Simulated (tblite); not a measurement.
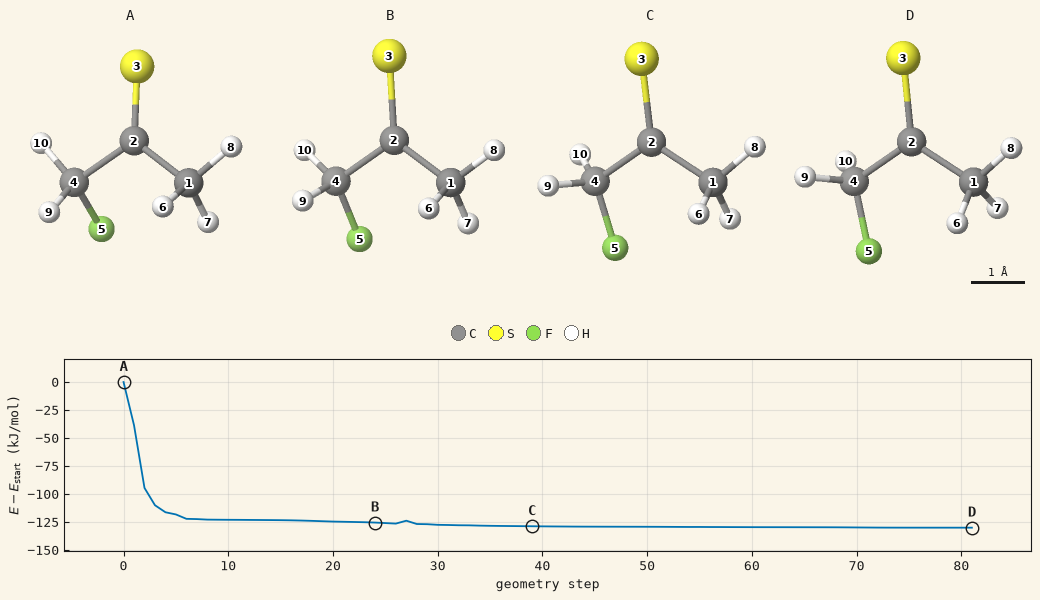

Frames of a relaxation of C$_{3}$H$_{5}$FS, marked on the history of the run. A ball-and-stick model, seen at a tilt.

Level of theory: GFN2-xTB geometry optimisation, gas phase (tblite 0.8.0). 

Q: Describe the path.

A: The energy falls by 130.0 kJ/mol in 81 geometry steps. The atom that moves furthest after the best rigid fit is F5 (0.95 Å). By element the largest moves are F 0.95 Å, H 0.85 Å, S 0.56 Å, C 0.17 Å. Among the contacts that change: C2–S3 1.429 → 1.622 Å, C1–H6 1.120 → 1.091 Å, C4–F5 1.390 → 1.369 Å, C4–H10 1.109 → 1.097 Å. Bond angles that change, for instance: H9–C4–H10 116.2° → 108.6°, H6–C1–H7 113.2° → 106.6°, C2–C4–H10 104.7° → 110.6°. Groups turn about C2–C4 by about 60°. From step 0 to 24: S3 moves most (0.36 Å), energy −125.4 kJ/mol. From step 24 to 39: H9 moves most (0.44 Å), energy −3.29 kJ/mol. From step 39 to 81: H atoms move most (0.29 Å), energy −1.27 kJ/mol.

```json
{"step": "0", "E − E(0), kJ/mol": "0.00"}
{"step": "1", "E − E(0), kJ/mol": "-38.57"}
{"step": "2", "E − E(0), kJ/mol": "-94.51"}
{"step": "3", "E − E(0), kJ/mol": "-109.93"}
{"step": "4", "E − E(0), kJ/mol": "-116.20"}
{"step": "5", "E − E(0), kJ/mol": "-118.15"}
{"step": "6", "E − E(0), kJ/mol": "-122.07"}
{"step": "7", "E − E(0), kJ/mol": "-122.30"}
{"step": "8", "E − E(0), kJ/mol": "-122.76"}
{"step": "9", "E − E(0), kJ/mol": "-122.85"}
{"step": "10", "E − E(0), kJ/mol": "-122.92"}
{"step": "14", "E − E(0), kJ/mol": "-123.17"}
{"step": "17", "E − E(0), kJ/mol": "-123.60"}
{"step": "21", "E − E(0), kJ/mol": "-124.69"}
{"step": "25", "E − E(0), kJ/mol": "-125.85"}
{"step": "29", "E − E(0), kJ/mol": "-126.86"}
{"step": "32", "E − E(0), kJ/mol": "-127.80"}
{"step": "36", "E − E(0), kJ/mol": "-128.41"}
{"step": "40", "E − E(0), kJ/mol": "-128.78"}
{"step": "44", "E − E(0), kJ/mol": "-129.03"}
{"step": "47", "E − E(0), kJ/mol": "-129.10"}
{"step": "51", "E − E(0), kJ/mol": "-129.18"}
{"step": "55", "E − E(0), kJ/mol": "-129.32"}
{"step": "59", "E − E(0), kJ/mol": "-129.47"}
{"step": "62", "E − E(0), kJ/mol": "-129.53"}
{"step": "66", "E − E(0), kJ/mol": "-129.58"}
{"step": "70", "E − E(0), kJ/mol": "-129.76"}
{"step": "74", "E − E(0), kJ/mol": "-129.93"}
{"step": "77", "E − E(0), kJ/mol": "-129.95"}
{"step": "81", "E − E(0), kJ/mol": "-129.96"}
```

Time and hardware: the GFN2-xTB geometry optimisation behind this (10 atoms in its input) needed 0.5 s of wall time on one thread of Arm Neoverse N1, with a peak memory of 0.18 GiB. The host was shared, so the time is rough.
